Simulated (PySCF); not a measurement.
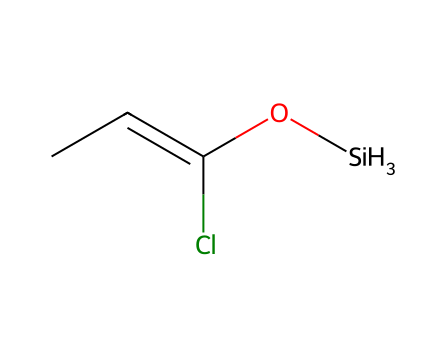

The drawing above gives the connectivity. The geometry was computed by an optimisation with PBE0-D3(BJ)/def2-SVP. No frequency run is at hand to confirm it as a minimum.

Describe the 3D structure.

It has 13 atoms: 3 carbon, 7 hydrogen, 1 chlorine, 1 oxygen and 1 silicon (C₃H₇ClOSi). SMILES: `C/C=C(\Cl)O[SiH3]`. It has no ring. Among its groups: alkene, C–Cl bond, Si–H bond, Si–O bond. Coordination: 1 C tetrahedral; 2 C trigonal planar; 1 O bent; 1 Si tetrahedral.

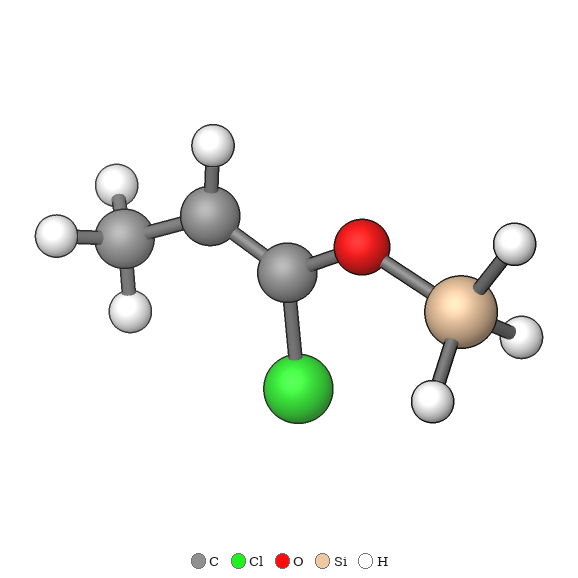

The PBE0-D3(BJ)/def2-SVP geometry optimisation behind this (13 atoms in its input) took 48 s of wall time on one thread of Arm Neoverse V2, with a peak memory of 0.53 GiB. The host was shared with other jobs.
